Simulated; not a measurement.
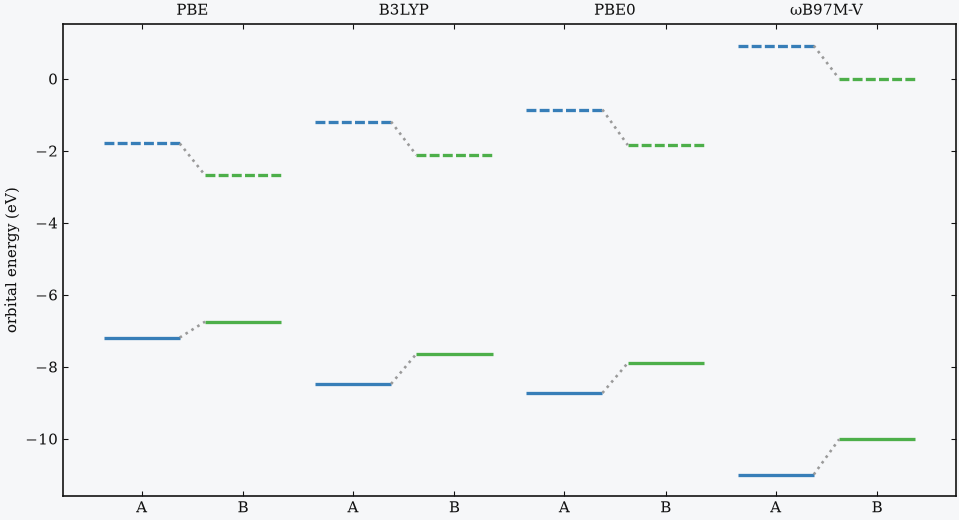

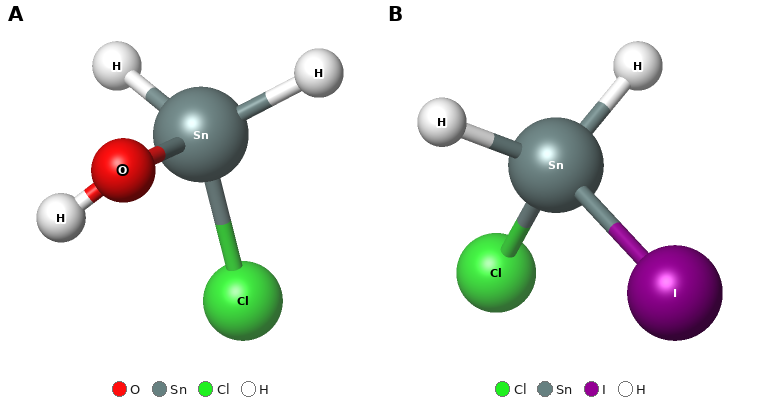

One change: A, SnH₃OCl (SMILES [OH][SnH2][Cl]), becomes B, SnH₂ICl (SMILES [Cl][SnH2][I]). OH on Sn is replaced by I. HOMO (solid) and LUMO (dashed) computed in def2-TZVPP at PBE0-D4/def2-TZVP geometries, both minima by their frequencies, gas phase. Empty levels above zero depend strongly on the basis.

**What does the change do to HOMO and LUMO?**

PBE: the HOMO rises by 0.44 eV, the LUMO falls by 0.88 eV, and the separation goes from 5.39 to 4.07 eV. B3LYP: the HOMO rises by 0.84 eV, the LUMO falls by 0.93 eV, and the separation goes from 7.29 to 5.52 eV. PBE0: the HOMO rises by 0.84 eV, the LUMO falls by 0.99 eV, and the separation goes from 7.87 to 6.05 eV. ωB97M-V: the HOMO rises by 0.98 eV, the LUMO falls by 0.92 eV, and the separation goes from 11.91 to 10.02 eV.

**Do the functionals agree on the effect?**

They agree on the direction for both levels; the HOMO shift lies between 0.44 and 0.98 eV and the LUMO shift between −0.99 and −0.88 eV, while the separations themselves differ by up to 6.5 eV between functionals.

Note: core potentials past krypton; spin-orbit coupling is left out, and with Sn and I it can shift these values.
